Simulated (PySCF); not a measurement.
BCl2H5Si2

```csv
atom,x (Å),y (Å),z (Å)
Si,1.6393,-0.3476,-0.2760
Si,-0.3447,0.8565,-0.0970
B,-1.8480,-0.3036,0.4435
Cl,-2.7932,-1.1576,-0.7225
Cl,-2.1954,-0.6312,2.1032
H,2.7443,0.4944,-0.7341
H,2.0462,-0.9272,1.0065
H,1.5299,-1.4639,-1.2194
H,-0.6178,1.5222,-1.3793
H,-0.1516,1.9627,0.8524
```

Geometry: GFN2-xTB.

All numbers below come from PBE0/def2-SVPD, SCF density, gas phase (PySCF).

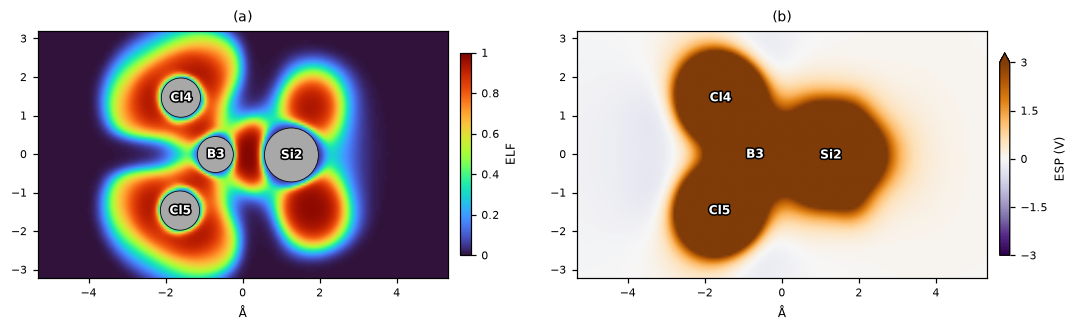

Figure 1. (a) electron localisation function; (b) molecular electrostatic potential on the plane of atoms Si2, B3 and Cl4. Grey discs cover the atomic cores in the ELF map.

Q: Describe what can be read from this map.

A: The plane passes through Si, B and Cl nuclei.
B–Cl (1.73 Å): the ELF peaks at about 0.90 between the atoms; a polar covalent bond.
Si–B (1.97 Å): the ELF peaks at about 1 between the atoms; a covalent bond.
The ELF also peaks beside Cl5 and Cl4, away from the bonds: lone-pair regions.
In this plane, outside the dense part of the molecule, the potential is most negative (−0.3 V) near Cl4.

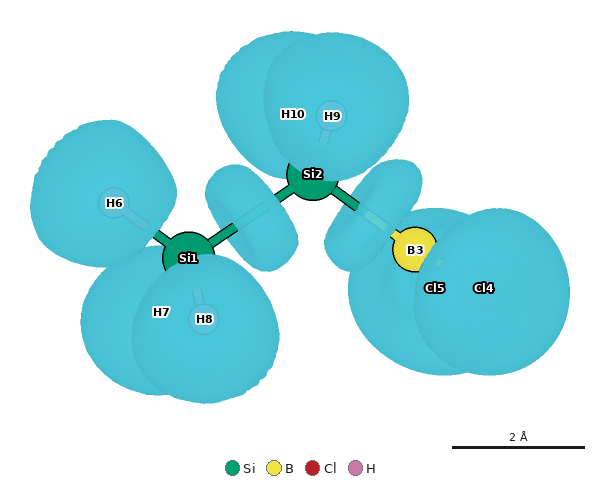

Figure 2. Isosurface of the ELF at 0.75 (cyan), seen at a tilt. Only the valence region is drawn (cores and ρ < 0.01 e/Å³ removed).

Q: What do the ELF domains correspond to?

A: At this value the surface marks out one region between bonded B–Si atoms (shared pairs), one region between bonded Si–Si atoms (shared pairs), five regions around hydrogen nuclei and two regions on Cl in which the atom's valence shell and bonds are merged.

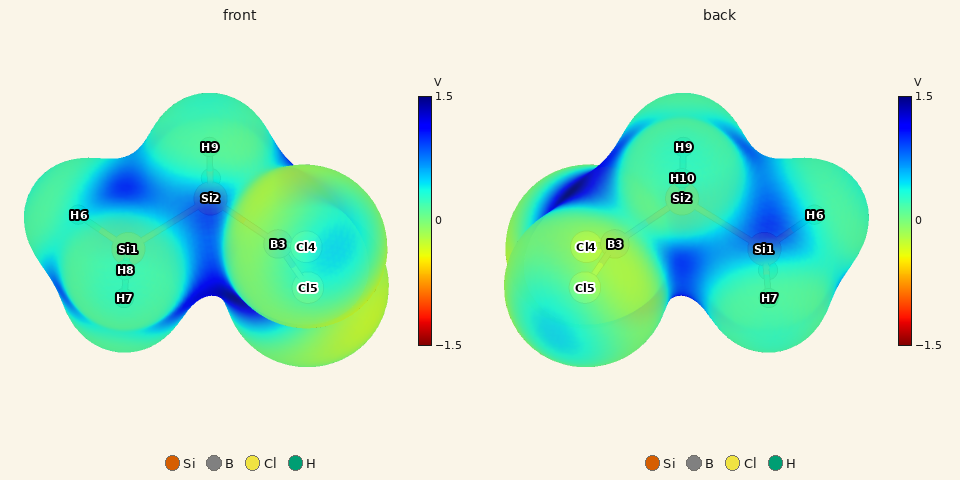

Figure 3. The molecular electrostatic potential painted on the density surface at 0.002 e/bohr³, seen from the front and from behind; the colour scale runs from red (negative) to blue (positive).

Q: Describe the electrostatic potential map.

A: The most negative region (about −0.3 V) lies over Cl4 and Cl5, the most positive (about +1.4 V) over B3. Cl4 shows a σ-hole: about +0.5 V at the tip opposite its bond, against about −0.1 V on its flanks. Cl5 shows a σ-hole: about +0.5 V at the tip opposite its bond, against about −0.1 V on its flanks.

Q: What dipole moment does the calculation give?

A: Its dipole moment is 0.52 D.

Timing: the TDDFT PBE0/def2-SVPD run behind this (10 atoms in its input) took 29 s (wall time) on one thread of Arm Neoverse N1, with a peak memory of 0.69 GiB. The host was shared with other jobs, which can slow a run.
